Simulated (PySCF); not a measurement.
## Electronic structure of C6H11BN2Si in real space

Input file:

```
{"job": {"kind": "nmr", "xc": "PBE0", "basis": "pcSseg-1"}, "charge": 0, "multiplicity": 1}
B     -1.400660     2.205011     0.033821
N     -1.134784     0.835111     0.098191
Si    -2.382878    -0.387099     0.308664
N     -1.668957    -1.845464    -0.254823
C      0.202766     0.389167     0.047838
C      1.016637     0.741174    -1.024496
C      2.329342     0.309560    -1.080175
C      2.846654    -0.483708    -0.069928
C      2.041302    -0.837357     0.999770
C      0.729196    -0.406387     1.059687
H     -0.514154     2.969859    -0.034490
H     -2.514754     2.561948     0.071738
H     -2.691694    -0.607050     1.724726
H     -3.551131     0.095730    -0.432610
H     -1.080484    -1.829880    -1.072141
H     -2.203405    -2.696320    -0.223252
H      0.606318     1.357752    -1.811248
H      2.949391     0.592788    -1.918781
H      3.870709    -0.823705    -0.114891
H      2.439634    -1.449982     1.795687
H      0.102032    -0.674207     1.896242
```

Run with:

```sh
OMP_NUM_THREADS=1 python probes_run.py task.json out
```

Geometry: GFN2-xTB.

These are results of PBE0/pcSseg-1, SCF density, gas phase, non-relativistic (PySCF 2.14.0), not measurements.

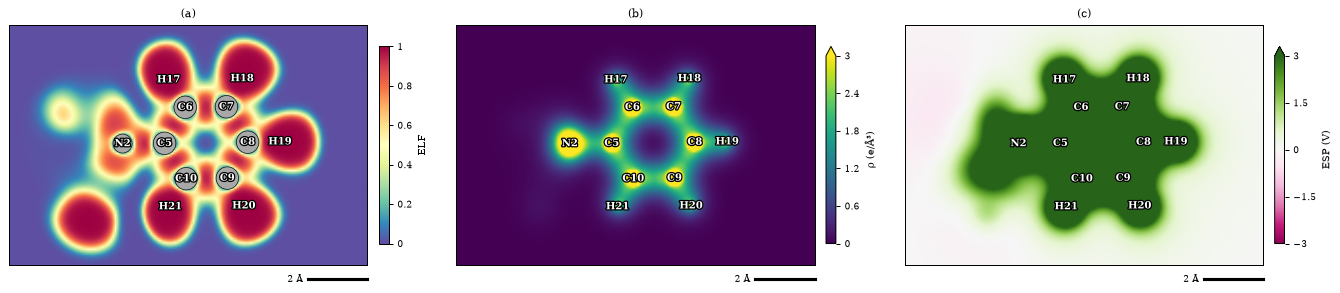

Figure 1. (a) ELF; (b) electron density; (c) electrostatic potential on the plane of atoms C6, C7 and C8. Grey discs cover the atomic cores in the ELF map.

> Describe what can be read from this map.

Atoms in the plane: N, C and H. C–C (1.38 Å): the density is about 2.1 e/Å³ at the midpoint; the ELF peaks at about 0.95 between the atoms: a covalent bond. C–N (1.41 Å): ρ at the midpoint is about 2.1 e/Å³; the ELF peaks at about 0.95 between the atoms: localised, covalent bonding. C–H (1.08 Å): ρ is about 2 e/Å³ halfway; the ELF climbs to about 1 towards the hydrogen, as it does in any bond to H: a covalent bond by its length. In this plane, outside the dense part of the molecule, the potential is most negative (−0.4 V) near H12, which lies off the plane.

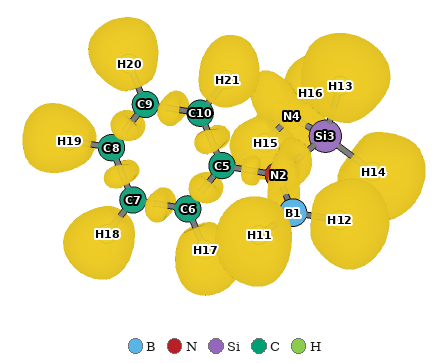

Figure 2. Isosurface of the electron localisation function at 0.8 (yellow), seen at a tilt. Only the valence region is drawn (cores and ρ < 0.01 e/Å³ removed).

> Identify the bonds, lone pairs and shells in this picture.

The ELF exceeds this value in six regions between bonded C–C atoms (shared pairs), one region between bonded C–N atoms (shared pairs), nine regions around hydrogen nuclei, one region on N in which the atom's valence shell and bonds are merged and one joined region spread over several atoms (H, N), in which their bonds and any lone pairs are merged.


 B–N (1.40 Å): the ELF peaks at about 0.95 between the atoms: a short, strongly polar bond.

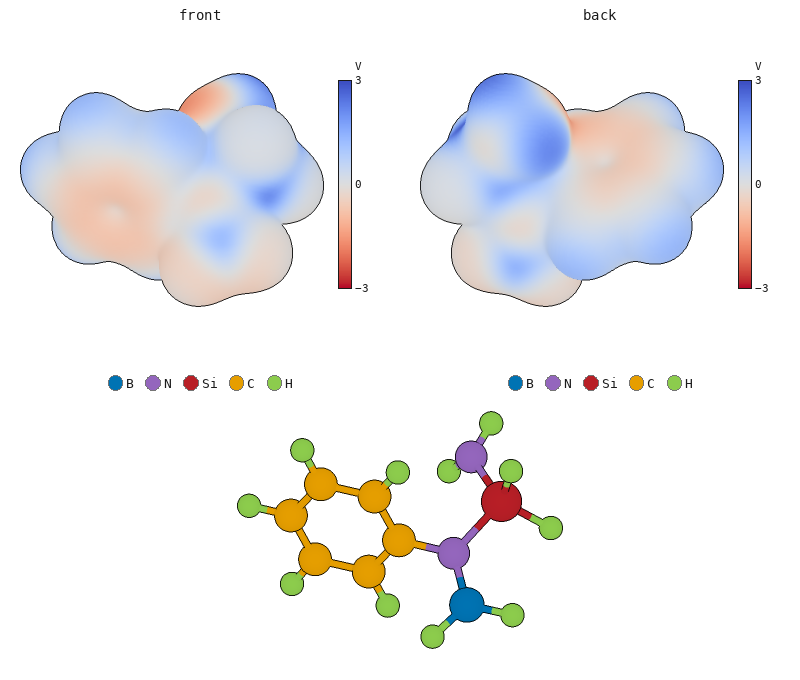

Figure 3. The molecular electrostatic potential painted on the density surface at 0.004 e/bohr³, seen from the front and from behind; red is negative and blue positive. The bare structure is drawn below in the same view.

> Where is the surface potential most negative and most positive?

The most negative region (about −1.5 V, or −35 kcal/mol for a unit charge) lies over N4, the most positive (about +2.3 V, or +53 kcal/mol for a unit charge) over Si3 and H16. N4 is a likely acceptor of a hydrogen bond.

Time and hardware: the PBE0/pcSseg-1 NMR shielding run behind this (21 atoms in its input) needed 1.7 min of wall time on one thread of Arm Neoverse N1, with a peak memory of 1.1 GiB. The host was shared with other jobs, which can slow a run.
